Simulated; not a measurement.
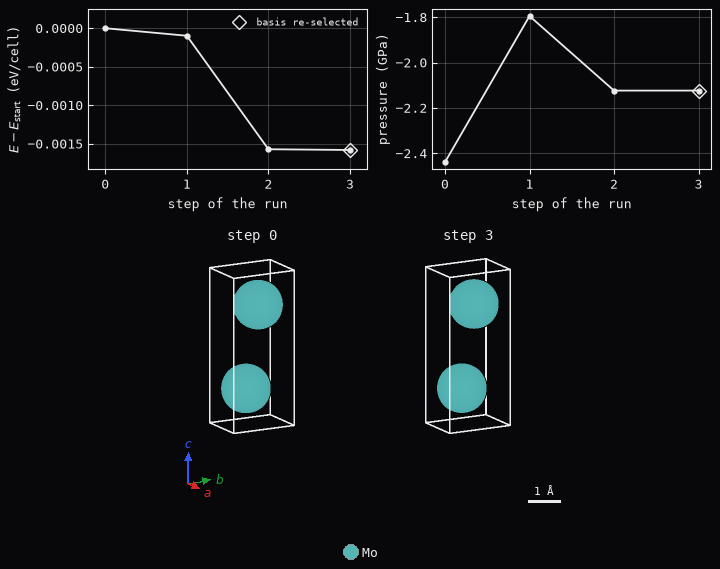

First and last geometry of a relaxation of a crystal of Mo (built on the hcp type), with the history of the run. The picture is a spheres-only view of the cell of the calculation, seen slightly off an axis.

These are results of DFT r2SCAN, scalar-relativistic, plane waves, PAW, not measurements.

Input
```yaml
crystal:
  lattice:
    - [2.7496755035, 0.0, 0.0]
    - [-1.3748377517, 2.3812888381, 0.0]
    - [0.0, 0.0, 4.9234507123]
  atoms:
    - { symbol: Mo, position: [0.3333333333, 0.6666666667, 0.75] }
    - { symbol: Mo, position: [0.6666666667, 0.3333333333, 0.25] }
basis:
  ecutwfc: 500
  ecutrho_ratio: 4
kpoints:
  mp_grid: { grid: [18, 18, 8] }
hamiltonian:
  xc: r2scan
scf:
  occupations: { method: gaussian, width: 0.05 }
output:
  forces: true
  stress: true
  eigenvalues: true
relax:
  f_tol: 0.02
  max_steps: 40
  cell: { stress_tol: 0.2, fix: [volume] }
```

### Did the run converge, and what did it change?

It converged. The energy falls by 1.6 meV per cell of the calculation in 2 accepted moves (3 points after the start). All forces vanish by symmetry, so only the cell relaxes. The pressure goes from −2.44 to −2.12 GPa. The SCF was repeated once at an unchanged geometry on a basis and grid sized afresh for the cell, which shifted the energy by less than 0.05 meV per cell of the calculation at most. No atom moves by more than 0.005 Å relative to the cell. The drawn cell changes at constant volume: a = b 2.750 → 2.742 Å (−0.3 %), c 4.923 → 4.952 Å (+0.6 %). Near-neighbour distances that change, for instance: Mo1–Mo2 2.929 → 2.939 Å, Mo1–Mo1 2.750 → 2.742 Å. The space group stays P6_3/mmc (No. 194). The run took about 30 core-seconds on a shared host.
